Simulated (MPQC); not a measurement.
**AlHF2 (SMILES [F][AlH][F]): HF/6-311G(d)**

Aim: the energy change on altering one bond length of AlHF2 at HF/6-311G*, from 2 runs. 

The results are computed with MPQC 2.3.1.

5 further runs of the same task are left out: 1 that didn't finish, 4 set aside as unsound or not needed.

**1. The system as given**

AlHF2: 4 atoms, total charge 0, spin state singlet. As SMILES, `[F][AlH][F]`. The shape comes from GFN2-xTB, which is rough for such elements, and wasn't checked as a minimum.

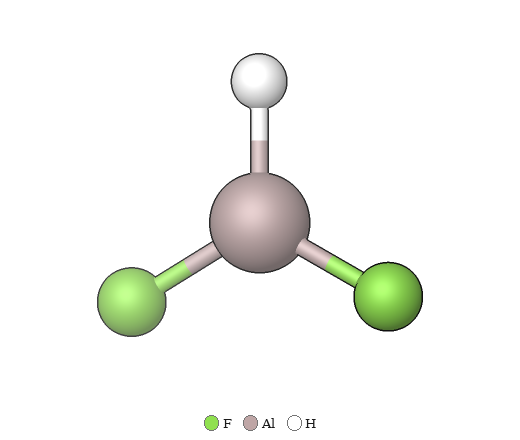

The structure, seen from a chosen angle (fluorine green, aluminium light grey, hydrogen white).

**2. The energy at HF/6-311G(d)**

Input file mol.in:

```
% HF/6-311G*
molecule:
  F  0.005020 -0.958620 1.313880
  Al 0.024580 0.019980 -0.004850
  F  -1.209370 0.005630 -1.088370
  H  1.179770 0.933010 -0.220660
checkpoint: no
symmetry: c1
method: HF
memory: 1000000000
charge: 0
basis: 6-311G*
```

The run is started by

```console
$ mpqc mol.in > mol.out
```

What it wrote (excerpt; [...] marks lines left out):

```text
MPQC: Massively Parallel Quantum Chemistry
[...]
      CLSCF::init: total charge = 0
[...]
      nbasis = 20
[...]
      iter     1 energy = -434.7866931375 delta = 5.24650e-01
[...]
  LUMO is    17   A =   0.052460
  total scf energy = -441.5763156174
Value of the MolecularEnergy: -441.5763156174
[...]
      symmetry = c1
[...]
```

It took 3.3 s on 1 thread of Intel Xeon at 2.50GHz (Skylake/Cascade Lake), shared host.

**3. The distorted shape, same level**

Input file job.in:

```
% HF/6-311G*
memory: 1000000000
symmetry: c1
checkpoint: no
basis: 6-311G*
method: HF
charge: 0
molecule: (angstrom)
  F       -0.118367      -0.960055       1.205535
  Al      -0.098807       0.018545      -0.113195
  F       -1.209370       0.005630      -1.088370
  H        1.056383       0.931575      -0.329005
multiplicity: 1
```

The run is started by

```console
$ mpqc job.in > job.out
```

What it wrote (excerpt; [...] marks lines left out):

```text
MPQC: Massively Parallel Quantum Chemistry
[...]
      CLSCF::init: total charge = 0
[...]
      nbasis = 20
[...]
      iter     1 energy = -434.8439409327 delta = 5.24458e-01
[...]
  LUMO is    17   A =   0.058788
  total scf energy = -441.5538516451
Value of the MolecularEnergy: -441.5538516451
[...]
      symmetry = c1
[...]
```

It took 4.5 s on 1 thread of Intel Xeon at 2.50GHz (Skylake/Cascade Lake), shared host.

**4. Results**

At HF/6-311G*:

```
                                                          quantity          value
                                         first shape: total energy  -441.57632 Eh
                                          first shape: HOMO energy      -13.91 eV
                                          first shape: LUMO energy        1.43 eV
                                        first shape: HOMO–LUMO gap       15.33 eV
                                     distorted shape: total energy  -441.55385 Eh
                                      distorted shape: HOMO energy      -13.64 eV
                                      distorted shape: LUMO energy        1.60 eV
                                    distorted shape: HOMO–LUMO gap       15.24 eV
energy change with the Al2–F3 bond shortened from 1.642 to 1.478 Å       0.611 eV
```

What this shows: With the Al2–F3 bond shortened from 1.642 to 1.478 Å the energy rises by 0.61 eV (59.0 kJ/mol). The first shape isn't relaxed at this level, so the change isn't measured from a minimum.
